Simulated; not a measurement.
# Bands of In₂S₂ 4 layers along high-symmetry lines

In₂S₂ 4 layers, a = 3.880 Å in the plane. The bands below were calculated with the PBE functional (a plane-wave cutoff of 420 eV and 12 × 12 × 1 k-points). Zero is the top of the valence band.

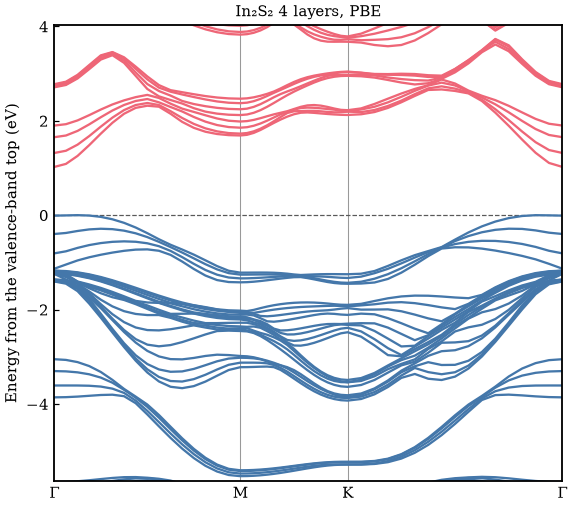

On the lines shown, the highest filled state is between Γ and M (about 13 % of the way from Γ), the lowest empty one at Γ. The gap is 1.02 eV, only 10 meV less than the smallest vertical one. PBE as a rule gives too small a gap, so the measured one is probably larger. Spin–orbit coupling is left out.

| point | highest filled (eV) | lowest empty (eV) | difference (eV) |
| --- | --- | --- | --- |
| Γ | −0.01 | 1.02 | 1.03 |
| M | −1.22 | 1.69 | 2.91 |
| K | −1.25 | 2.12 | 3.38 |

The run (SCF, bands and DOS, PBE-D3(BJ), InS, 16 atoms, k-mesh 12×12×1, cutoff 420 eV) took 54 s on 4 threads of AMD EPYC 9R14 (Zen 4), shared host.
